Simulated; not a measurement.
Input

```
crystal:
  periodic: [false, false, false]
  atoms:
    - { symbol: Al, position_ang: [-0.056868, -0.468155, -0.538869] }
    - { symbol: C, position_ang: [-0.04036, -0.254604, 2.619064] }
    - { symbol: H, position_ang: [-1.029488, -0.261338, 3.113859] }
    - { symbol: H, position_ang: [0.739578, -0.608593, 3.320349] }
    - { symbol: H, position_ang: [0.20331, 0.779713, 2.302642] }
    - { symbol: H, position_ang: [1.367754, 0.179225, -0.902489] }
    - { symbol: H, position_ang: [-1.419623, 0.342523, -0.811853] }
    - { symbol: H, position_ang: [-0.121952, -1.891013, 0.128114] }
    - { symbol: H, position_ang: [-0.070551, -0.961458, 1.754883] }
basis:
  gaussian: { orbitals: cc-pVDZ }
hamiltonian:
  xc: pbe
relax:
  f_tol: 0.03
  max_steps: 50
output:
  orbitals: {}
```

Run with:

```sh
dft run input.yaml --threads 1 --pin off --max-ram 2048MiB --backend cpu --events-out ev --progress --plain --runs-dir out
```

The fields are those of the run's last geometry, not of the input's.

Method: RKS PBE/cc-pVDZ.

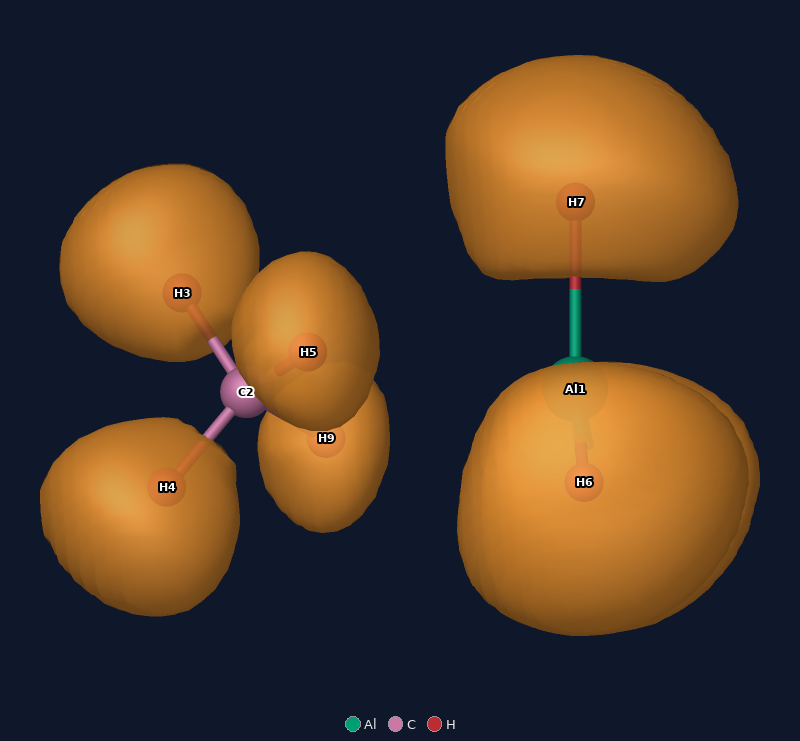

AlH$_{3}$···CH$_{4}$. Isosurface of the ELF at 0.9 (orange), seen from one side. Core shells and regions of very low density are left out.

> Where are the electrons localised?

The surface consists of seven regions around hydrogen nuclei.

Values along some short contacts:
Al1···H9 (2.33 Å): the ELF climbs to about 1 towards the hydrogen. C–H (1.10 Å): the ELF climbs to about 1 towards the hydrogen: a covalent bond by its length.

Time and hardware: the PBE/cc-pVDZ relaxation behind this (9 atoms in its input) took 15 s on one thread of Arm Neoverse V1, with a peak memory of 0.12 GiB. The host was shared, and the program was a development build.
